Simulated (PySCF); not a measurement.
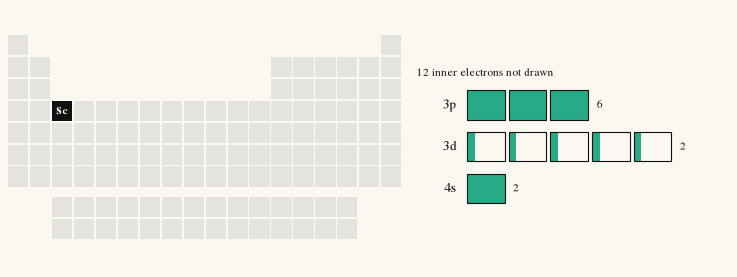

Fig. 1: Left, the place of scandium in the periodic table; right, the outer shells of the nominal configuration: a box for each of the 2l + 1 orbitals, shaded by the share of the shell that is filled, with the electron count at the right.

**Atomic calculation for Sc⁻**

System: Sc⁻, configuration 1s2 2s2 2p6 3s2 3p6 3d2 4s2, multiplicity 3.
Method: unrestricted PBE, dyall-av2z, non-relativistic, point nucleus (PySCF).

**The input**
```python
from pyscf import gto, scf, dft, mp, cc
import basis_set_exchange as bse
mol = gto.M(atom="Sc 0 0 0", charge=-1, spin=2, symmetry="D2h",
            basis=gto.basis.parse(bse.get_basis("dyall-av2z", elements=["Sc"], fmt="nwchem")))
mf = dft.UKS(mol, xc="PBE")
mf.irrep_nelec = {'Ag': (5, 4), 'B1g': (1, 0), 'B1u': (2, 2), 'B2u': (2, 2), 'B3u': (2, 2)}
mf.kernel()
```

The script is an equivalent of what the driver set up; the driver started from orbitals of its own, so the log can be shorter than this script's would be, and it computed the properties (radii, ⟨L²⟩, response) afterwards. It held the occupations shell by shell, which the script's counts by irreducible representation don't always enforce.

Hardware: 1 CPU thread, shared host.

**Output (extracts)**
```
damping factor = 0
level_shift factor = 0
DIIS = <class 'pyscf.scf.diis.CDIIS'>
diis_start_cycle = 1
diis_space = 10
diis_damp = 0
SCF conv_tol = 1e-09
SCF conv_tol_grad = None
number electrons alpha = 12  beta = 10
XC functionals = PBE
    J. P. Perdew, K. Burke, and M. Ernzerhof.,  Phys. Rev. Lett. 77, 3865 (1996)
    J. P. Perdew, K. Burke, and M. Ernzerhof.,  Phys. Rev. Lett. 78, 1396 (1997)
    J. P. Perdew, K. Burke, and M. Ernzerhof.,  Phys. Rev. Lett. 77, 3865 (1996)
    J. P. Perdew, K. Burke, and M. Ernzerhof.,  Phys. Rev. Lett. 78, 1396 (1997)
cycle= 1 E= -760.401688528262  delta_E= -0.0306  |g|= 0.0389  |ddm|= 0.942
cycle= 2 E= -760.400659335612  delta_E= 0.00103  |g|= 0.0662  |ddm|= 0.144
cycle= 3 E= -760.400805521326  delta_E= -0.000146  |g|= 0.0464  |ddm|= 0.152
cycle= 4 E= -760.402559590172  delta_E= -0.00175  |g|= 0.018  |ddm|= 0.132
cycle= 5 E= -760.402925244435  delta_E= -0.000366  |g|= 0.00146  |ddm|= 0.0405
cycle= 6 E= -760.402926566714  delta_E= -1.32e-06  |g|= 0.000428  |ddm|= 0.00441
cycle= 7 E= -760.40292673254  delta_E= -1.66e-07  |g|= 1.96e-05  |ddm|= 0.00155
cycle= 8 E= -760.402926732652  delta_E= -1.13e-10  |g|= 4.37e-06  |ddm|= 0.000679
converged SCF energy = -760.402926732652  <S^2> = 2.0095622  2S+1 = 3.0063681
```

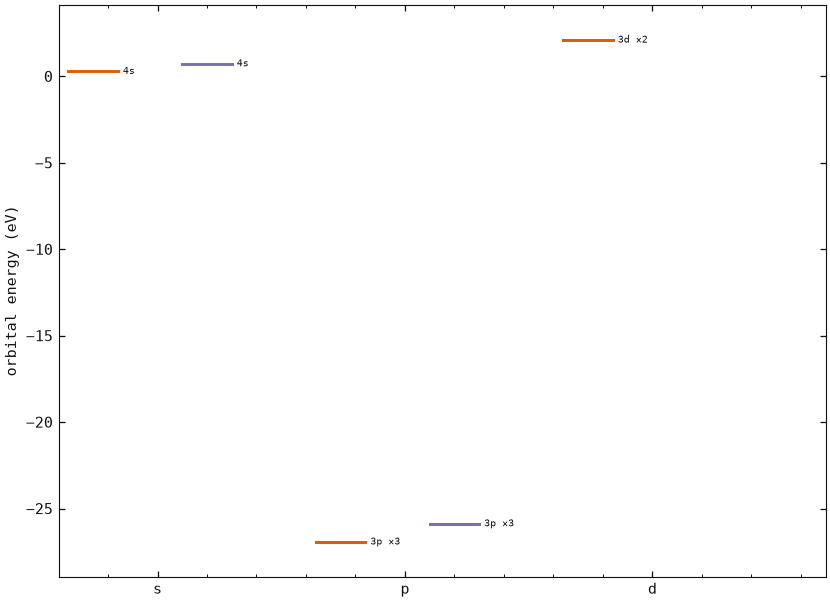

Fig. 2: Orbital energies of the mean field, from the top down to −26.9 eV, by angular momentum, α spin at the left of each column and β at the right; ×n counts the orbitals under one label. Empty levels that the record names by l alone aren't drawn. The highest filled orbital is 3d α at 2.11 eV, the lowest empty one p α at 1.66 eV. A filled level above zero isn't a property of the atom (see the remarks).

**Key numbers**

- outcome: converged; a filled orbital lies above zero
- total energy: −760.402927 hartree
- kinetic energy: 759.685151 hartree
- ⟨S²⟩: 2.010
- ⟨L²⟩: 12.00
- SCF iterations: 8
- CPU time: 2.9 s (integrals apart)

**Notes**

The highest filled orbital (3d, 2.11 eV) lies above zero. That is common for anions, where the functional's self-interaction leaves the outer electrons unbound; only the finite basis holds them, so such levels depend on it. The driver held the occupations shell by shell, and empty p and s levels lie below the filled 3d. The script shown fixes the counts by irreducible representation only, so by itself it can fall to another configuration.
